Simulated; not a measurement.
# BClH5NO: the cost of one run

Method: RHF/def2-SVP.

## Step 1: The structure to begin with

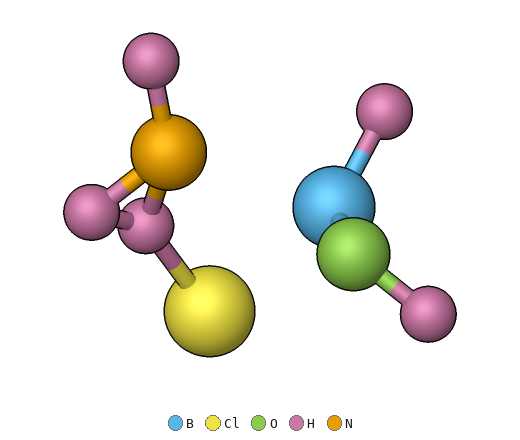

Start, viewed from a chosen angle; boron blue, chlorine yellow, oxygen green, hydrogen pink, nitrogen amber.

Coordinates:

```xyz
9

B     0.0000    0.0000    0.0000
Cl    0.0000    0.0000    2.2100
O     1.2211    0.0000   -0.7050
H     1.5209   -0.9519   -0.8599
H    -1.0305    0.0000   -0.5950
N     0.0829    1.7537    0.5833
H     0.4765    1.9752    1.5423
H    -0.2631    2.5370   -0.0414
H     0.0597    1.2619    1.6502
```

## Step 2: A restrained relaxation towards end A

Springs on the bonds that form and break draw the guess towards this end; the thresholds are loose.

The input, input.yaml:

```yaml
crystal:
  periodic: [false, false, false]
  atoms:
    - { symbol: B, position_ang: [0.0, 0.0, 0.0] }
    - { symbol: Cl, position_ang: [0.0, 0.0, 2.21] }
    - { symbol: O, position_ang: [1.2211, 0.0, -0.705] }
    - { symbol: H, position_ang: [1.5209, -0.9519, -0.8599] }
    - { symbol: H, position_ang: [-1.0305, 0.0, -0.595] }
    - { symbol: "N", position_ang: [0.0829, 1.7537, 0.5833] }
    - { symbol: H, position_ang: [0.4765, 1.9752, 1.5423] }
    - { symbol: H, position_ang: [-0.2631, 2.537, -0.0414] }
    - { symbol: H, position_ang: [0.0597, 1.2619, 1.6502] }
basis:
  gaussian: { orbitals: def2-SVP }
hamiltonian:
  xc: hf
relax:
  f_tol: 0.15
  max_steps: 25
  restrain:
    - { distance: [0, 5], at: 2.75, k: 30.0 }
    - { distance: [8, 1], at: 2.57, k: 30.0 }
    - { distance: [0, 1], at: 1.86, k: 30.0 }
    - { distance: [8, 5], at: 1.06, k: 30.0 }
```

Run with:

```bash
$ dft run input.yaml --threads 1 --pin off --max-ram 2048MiB --backend cpu --events-out ev --progress --plain --runs-dir out
```

**Question.** How long does this run take on 1 thread of Arm Neoverse V2, shared host, and how much memory does it need?

About 18 s, with a peak of 0.15 GiB.
